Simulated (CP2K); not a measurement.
# AlCl3 (aluminium trichloride (monomer)): PBE0/TZV2P-MOLOPT-PBE0-GTH (core potential)

Aim: the vertical singlet–triplet gap of AlCl3 (aluminium trichloride (monomer)) at PBE0/TZV2P-MOLOPT-PBE0-GTH (core potential), from 2 runs. 

The results are computed with CP2K 2026.2.

1 further run of the same task is left out (set aside as unsound or not needed).

## 1. The system as given

AlCl3 has 4 atoms, charge 0, and is taken as a singlet. SMILES: `Cl[Al](Cl)Cl`. The shape is that of a PBE0-D4/def2-TZVP optimisation.

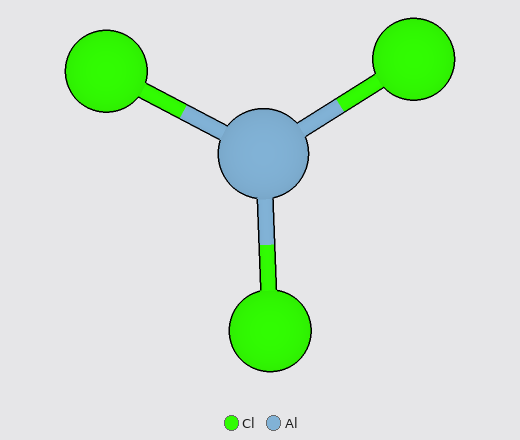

The structure, seen from a chosen angle (chlorine green, aluminium light blue).

## 2. A single-point energy at PBE0/TZV2P-MOLOPT-PBE0-GTH (core potential)

File molecule.xyz:

```xyz
4

Cl    -1.135050    -0.108440     1.726210
Al     0.000010     0.000000    -0.000020
Cl     1.741960    -1.104030    -0.163630
Cl    -0.606920     1.212480    -1.562570
```

File molecule.inp:

```
&FORCE_EVAL
   METHOD QS
   &DFT
      BASIS_SET_FILE_NAME BASIS_MOLOPT_UZH
      BASIS_SET_FILE_NAME BASIS_ADMM_UZH
      POTENTIAL_FILE_NAME POTENTIAL_UZH
      ! Quickstep
      &QS
         METHOD GPW
         EPS_DEFAULT 1.0E-10
      &END QS
      ! plane-wave cutoff in Ry
      &MGRID
         CUTOFF 400
         REL_CUTOFF 50
         NGRIDS 4
      &END MGRID
      &POISSON
         PERIODIC NONE
         POISSON_SOLVER MULTIPOLE
      &END POISSON
      &SCF
         SCF_GUESS ATOMIC
         EPS_SCF 1.0E-06
         MAX_SCF 80
         ADDED_MOS 5
         &DIAGONALIZATION
            ALGORITHM STANDARD
         &END DIAGONALIZATION
         &MIXING
            METHOD DIRECT_P_MIXING
            ALPHA 0.4
         &END MIXING
      &END SCF
      ! functional
      &XC
         &XC_FUNCTIONAL
            &PBE
               SCALE_X 0.75
               SCALE_C 1.0
            &END PBE
         &END XC_FUNCTIONAL
         &HF
            FRACTION 0.25
            &SCREENING
               EPS_SCHWARZ 1.0E-09
            &END SCREENING
            &MEMORY
               MAX_MEMORY 1050
            &END MEMORY
         &END HF
      &END XC
      &AUXILIARY_DENSITY_MATRIX_METHOD
         ADMM_TYPE ADMMS
         EXCH_CORRECTION_FUNC PBEX
      &END AUXILIARY_DENSITY_MATRIX_METHOD
      &PRINT
         &MOMENTS
            PERIODIC F
            REFERENCE COM
            MAX_MOMENT 1
         &END MOMENTS
         &MO ON
            ENERGIES T
            OCCUPATION_NUMBERS T
            NDIGITS 6
            &EACH
               QS_SCF 0
            &END EACH
            ADD_LAST NUMERIC
         &END MO
         &HIRSHFELD OFF
         &END HIRSHFELD
      &END PRINT
   &END DFT
   ! atoms, cell and kinds
   &SUBSYS
      ! box in angstrom
      &CELL
         ABC 9.9 9.3 10.3
         PERIODIC NONE
      &END CELL
      &TOPOLOGY
         COORD_FILE_NAME molecule.xyz
         COORD_FILE_FORMAT XYZ
         &CENTER_COORDINATES
         &END CENTER_COORDINATES
      &END TOPOLOGY
      &KIND Cl
         BASIS_SET ORB TZV2P-MOLOPT-PBE0-GTH-q7
         BASIS_SET AUX_FIT admm-tzp-q7
         POTENTIAL GTH-PBE0-q7
      &END KIND
      &KIND Al
         BASIS_SET ORB TZV2P-MOLOPT-PBE0-GTH-q3
         BASIS_SET AUX_FIT admm-tzp-q3
         POTENTIAL GTH-PBE0-q3
      &END KIND
   &END SUBSYS
&END FORCE_EVAL
&GLOBAL
   PROJECT molecule
   RUN_TYPE ENERGY
   PRINT_LEVEL MEDIUM
&END GLOBAL
```

Command:

```bash
$ OMP_NUM_THREADS=1 cp2k.psmp -i molecule.inp > molecule.out 2>&1
```

Standard output:

```text
CP2K| version string:                                       CP2K version 2026.2
[...]
 GLOBAL| Method name                                                        CP2K
[...]
 GLOBAL| Run type                                                         ENERGY
[...]
 DFT| Spin restricted Kohn-Sham (RKS) calculation                            RKS
 DFT| Multiplicity                                                             1
[...]
 DFT| Charge                                                                   0
[...]
 FUNCTIONAL| PBE:
 QS| Method:                                                                 GPW
[...]
 QS| Density cutoff [a.u.]:                                                200.0
[...]
 QS| Relative density cutoff [a.u.]:                                        25.0
[...]
                             - Atoms:                                          4
[...]
                             - Spherical basis functions:                    116
[...]
 Number of electrons:                                                         24
[...]
     1 P_Mix/Diag. 0.40E+00    8.4     1.03723534       -46.5027733156 -4.65E+01
[...]
    14 DIIS/Diag.  0.90E-06    8.0     0.00000080       -47.2303689661 -3.65E-12
  *** SCF run converged in    14 steps ***
[...]
  Overlap energy of the core charge distribution:               0.00000000441777
  Self energy of the core charge distribution:               -105.91087365335017
  Core Hamiltonian energy:                                     24.31462133020312
  Hartree energy:                                              43.95079243813845
  Exchange-correlation energy:                                 -7.38945914066271
  Hartree-Fock Exchange energy:                                -2.19544994484177
  Total energy:                                               -47.23036896609531
[...]
                     Mulliken Population Analysis
 #  Atom  Element  Kind  Atomic population                           Net charge
       1     Cl       1          7.351301                             -0.351301
       2     Al       2          1.945504                              1.054496
       3     Cl       1          7.351351                             -0.351351
       4     Cl       1          7.351844                             -0.351844
 # Total charge                             24.000000                  0.000000
[...]
  Dipole moment [Debye]
    X=  0.5899659E-02 Y= -0.4183894E-02 Z= -0.1807283E-02  Total=      0.0074550
 ENERGY| Total FORCE_EVAL ( QS ) energy [hartree]            -47.230368966095313
[...]
```

It took 1.9 min on 1 thread of Intel Xeon at 2.70GHz, shared host; peak memory 0.93 GiB.

## 3. The triplet

molecule.xyz is that of step 2.

File gas.inp:

```
&GLOBAL
 PROJECT_NAME gas
 RUN_TYPE ENERGY
 PRINT_LEVEL MEDIUM
&END GLOBAL

&FORCE_EVAL
 METHOD QS
 &DFT
  BASIS_SET_FILE_NAME BASIS_MOLOPT_UZH
  BASIS_SET_FILE_NAME BASIS_ADMM_UZH
  POTENTIAL_FILE_NAME POTENTIAL_UZH
  MULTIPLICITY 3
  UKS T
  &QS
   METHOD GPW
   EPS_DEFAULT 1.0E-10
  &END QS
  &MGRID
   CUTOFF 400
   REL_CUTOFF 50
   NGRIDS 4
  &END MGRID
  &POISSON
   PERIODIC NONE
   POISSON_SOLVER MULTIPOLE
  &END POISSON
  &SCF
   SCF_GUESS ATOMIC
   EPS_SCF 1.0E-06
   MAX_SCF 60
   ADDED_MOS 3
   &DIAGONALIZATION
    ALGORITHM STANDARD
   &END DIAGONALIZATION
   &MIXING
    METHOD DIRECT_P_MIXING
    ALPHA 0.4
   &END MIXING
  &END SCF
  &XC
   &XC_FUNCTIONAL
    &PBE
     SCALE_X 0.75
     SCALE_C 1.0
    &END PBE
   &END XC_FUNCTIONAL
   &HF
    FRACTION 0.25
    &SCREENING
     EPS_SCHWARZ 1.0E-09
    &END SCREENING
    &MEMORY
     MAX_MEMORY 1050
    &END MEMORY
   &END HF
  &END XC
  &AUXILIARY_DENSITY_MATRIX_METHOD
   ADMM_TYPE ADMMS
   EXCH_CORRECTION_FUNC PBEX
  &END AUXILIARY_DENSITY_MATRIX_METHOD
  &PRINT
   &MOMENTS
    PERIODIC F
    REFERENCE COM
    MAX_MOMENT 1
   &END MOMENTS
   &MO ON
    ENERGIES T
    OCCUPATION_NUMBERS T
    NDIGITS 6
    &EACH
     QS_SCF 0
    &END EACH
    ADD_LAST NUMERIC
   &END MO
   &HIRSHFELD OFF
   &END HIRSHFELD
  &END PRINT
 &END DFT
 &SUBSYS
  &CELL
   ABC 9.9 9.3 10.3
   PERIODIC NONE
  &END CELL
  &TOPOLOGY
   COORD_FILE_NAME molecule.xyz
   COORD_FILE_FORMAT XYZ
   &CENTER_COORDINATES
   &END CENTER_COORDINATES
  &END TOPOLOGY
  &KIND Cl
   BASIS_SET ORB TZV2P-MOLOPT-PBE0-GTH-q7
   BASIS_SET AUX_FIT admm-tzp-q7
   POTENTIAL GTH-PBE0-q7
  &END KIND
  &KIND Al
   BASIS_SET ORB TZV2P-MOLOPT-PBE0-GTH-q3
   BASIS_SET AUX_FIT admm-tzp-q3
   POTENTIAL GTH-PBE0-q3
  &END KIND
 &END SUBSYS
&END FORCE_EVAL
```

Command:

```bash
$ OMP_NUM_THREADS=1 cp2k.psmp gas.inp > gas.out
```

Standard output:

```text
CP2K| version string:                                       CP2K version 2026.2
[...]
 GLOBAL| Method name                                                        CP2K
[...]
 GLOBAL| Run type                                                         ENERGY
[...]
 DFT| Spin unrestricted (spin-polarized) Kohn-Sham calculation               UKS
 DFT| Multiplicity                                                             3
[...]
 DFT| Charge                                                                   0
[...]
 FUNCTIONAL| PBE:
 QS| Method:                                                                 GPW
[...]
 QS| Density cutoff [a.u.]:                                                200.0
[...]
 QS| Relative density cutoff [a.u.]:                                        25.0
[...]
                             - Atoms:                                          4
[...]
                             - Spherical basis functions:                    116
[...]
 Number of electrons:                                                         13
[...]
     1 P_Mix/Diag. 0.40E+00   20.7     0.37617462       -46.3128642469 -4.63E+01
[...]
    46 DIIS/Diag.  0.21E-06    9.8     0.00000081       -46.9997704139 -7.11E-13
  *** SCF run converged in    46 steps ***
[...]
  Overlap energy of the core charge distribution:               0.00000000441777
  Self energy of the core charge distribution:               -105.91087365335017
  Core Hamiltonian energy:                                     24.49542363404329
  Hartree energy:                                              43.91161694103501
  Exchange-correlation energy:                                 -7.33673532899173
  Hartree-Fock Exchange energy:                                -2.15920201101051
  Total energy:                                               -46.99977041385633
[...]
  Ideal and single determinant S**2 :                    2.000000       2.009316
[...]
                     Mulliken Population Analysis
 #  Atom  Element  Kind  Atomic population (alpha,beta) Net charge  Spin moment
       1     Cl       1         3.748371     3.392137    -0.140508     0.356234
       2     Al       2         1.754574     0.827566     0.417860     0.927008
       3     Cl       1         3.748581     3.389441    -0.138022     0.359140
       4     Cl       1         3.748474     3.390856    -0.139330     0.357618
 # Total charge and spin       13.000000    11.000000    -0.000000     2.000000
[...]
  Dipole moment [Debye]
    X=  0.1248391E-01 Y= -0.1163364E-01 Z= -0.1379894E-01  Total=      0.0219454
 ENERGY| Total FORCE_EVAL ( QS ) energy [hartree]            -46.999770413856332
[...]
```

Wall time 11 min (1 thread of Intel Xeon at 2.70GHz, shared host); peak memory 1.2 GiB.

## 4. What came out

At PBE0/TZV2P-MOLOPT-PBE0-GTH (core potential):

| quantity | value |
| --- | --- |
| singlet: total energy | -47.23037 Eh |
| singlet: dipole moment | 0.01 D |
| singlet: HOMO energy | -9.35 eV |
| singlet: LUMO energy | -1.29 eV |
| singlet: HOMO–LUMO gap | 8.07 eV |
| triplet: total energy | -46.99977 Eh |
| triplet: dipole moment | 0.02 D |
| triplet: HOMO energy (highest over α and β) | -3.26 eV |
| triplet: ⟨S²⟩ | 2.009 |
| vertical energy of the triplet above the singlet | 6.275 eV |

What this shows: At this shape the triplet lies 6.27 eV (605 kJ/mol) above the singlet.
